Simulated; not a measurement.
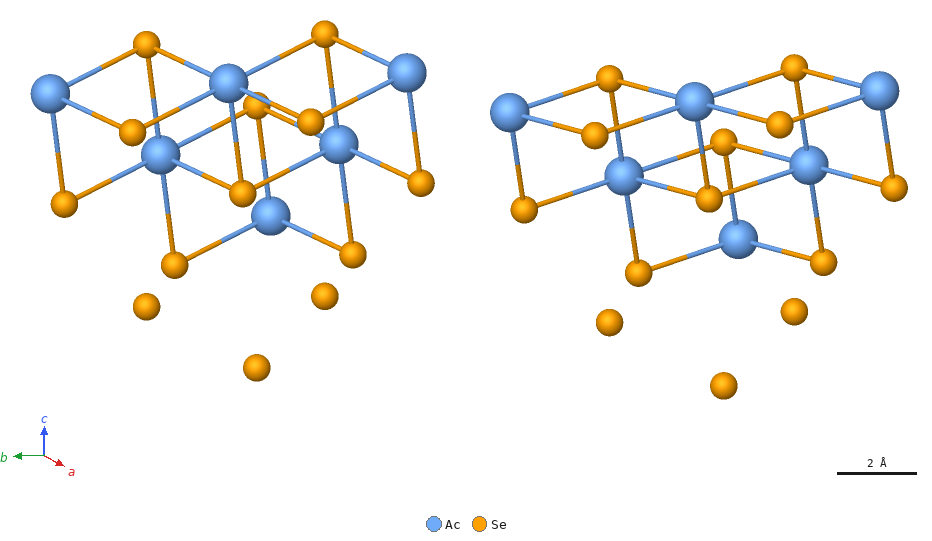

Two geometries of crystalline AcSe$_{2}$ (built on the CdI2 type) (coarse preliminary run), drawn at one scale. One is the start of a relaxation, the other its converged end. Style: ball-and-stick. Shown: the atoms within 5.8 Å of the atom that moves most (axes of the cell of the calculation), from a free direction.

Computed with DFT PBE, scalar-relativistic, plane waves, PAW. Settings: plane-wave cutoff 600 eV; k-point mesh 6 × 6 × 4; occupations gaussian; smearing width 0.05 eV; no spin polarisation; cell relaxed at fixed volume; force threshold 0.04 eV/Å; at most 40 steps.

### Which of the two is the end point?

The right one is the relaxed one. The energy falls by 0.364 eV per cell of the calculation in 4 accepted moves (5 points after the start). Largest force component: 1 eV/Å at the start, 0.0096 eV/Å at the end. The pressure goes from −3.39 to −0.48 GPa. At 1 point the geometry stayed and the basis and grid were re-selected for the new cell (energy shift of less than 0.05 meV per cell of the calculation at most each time). The largest moves relative to the cell, 0.29 Å, are those of Se atoms. Ac stays in place. The drawn cell changes at constant volume: a = b 4.600 → 4.770 Å (+3.7 %), c 7.420 → 6.899 Å (−7.0 %). Near-neighbour distances that change, for instance: Ac–Se 3.248 → 3.113 Å. Among the angles between lasting bonds that change: Se–Ac–Se 90.2° → 100.0°, Se–Ac–Se 89.8° → 80.0°, Ac–Se–Ac 90.2° → 100.0°. The space group stays P-3m1 (No. 164). The run took of the order of 3 core-minutes on a shared host.
